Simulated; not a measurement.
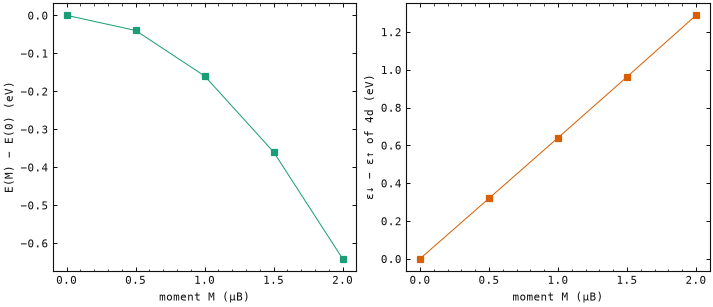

For Zr in [Kr] 4d2 5s2, the spin moment of the 4d shell is fixed at a series of values. Theory: non-relativistic Kohn-Sham, TPSS, spin-polarised, spherical densities, point nucleus (computed with the in-house radial solver). The plot shows the energy and the exchange splitting.

What is the spin-polarisation energy, and which exchange integral follows?

Answer. The energy falls with the moment, to −0.641 eV at M = 2 μB, the largest moment run, in line with Hund's first rule (at fractional spins the functional's fractional-spin error adds to the fall). A fit E = −I M²/4 gives an exchange integral I of about 0.64 eV, and the exchange splitting grows nearly in proportion to M, to 1.29 eV (0.64 eV per μB).

Cost: 5 timed runs behind this took 0.25 s of wall time each, on one thread (processor not recorded).
